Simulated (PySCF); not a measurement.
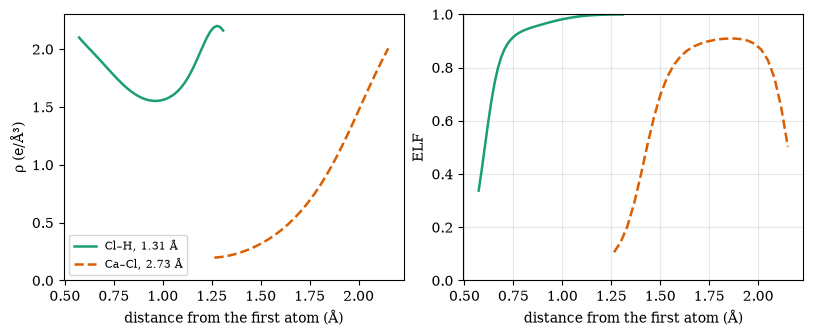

Figure. CaCl₂H₂ (charge +2). Electron density and ELF along straight lines between neighbouring atoms. The curves leave out the atomic cores.

Geometry: PBE0-D3(BJ)/def2-SVPD.

Theory: wB97M-D3(BJ)/def2-TZVPD, SCF density, gas phase (PySCF).

Input file:

```
{"job": {"kind": "inter", "xc": "wB97M-D3(BJ)", "basis": "def2-TZVPD", "pairs": true}, "charge": 2, "multiplicity": 1, "parts": [{"atoms": "0-0", "charge": 2, "multiplicity": 1}, {"atoms": "1-2", "charge": 0, "multiplicity": 1}, {"atoms": "3-4", "charge": 0, "multiplicity": 1}]}
Ca    -1.240581    -0.829713    -1.191504
Cl    -1.797104     1.425044     0.247234
H     -3.058848     1.427798     0.593452
Cl     1.488048    -0.986262    -1.204764
H      1.870769    -1.794218    -2.160095
```

Command:

```sh
OMP_NUM_THREADS=1 python cluster_run.py task.json out
```

### Compare the contacts.

Cl–H (1.31 Å): the density is about 2 e/Å³ at the midpoint; the ELF climbs to about 1 towards the hydrogen, as it does in any bond to H: a covalent bond by its length.
Ca–Cl (2.73 Å): ρ is about 0.23 e/Å³ halfway; the ELF peaks at about 0.90 in the valence shell of Cl, 0.9 Å from its nucleus, and is about 0.30 at the midpoint (a closed-shell, largely ionic contact).

Cost: the PySCF run behind this (5 atoms in its input) took 41 s of wall time on one thread of Arm Neoverse N1, with a peak memory of 0.54 GiB. The host was shared with other jobs.
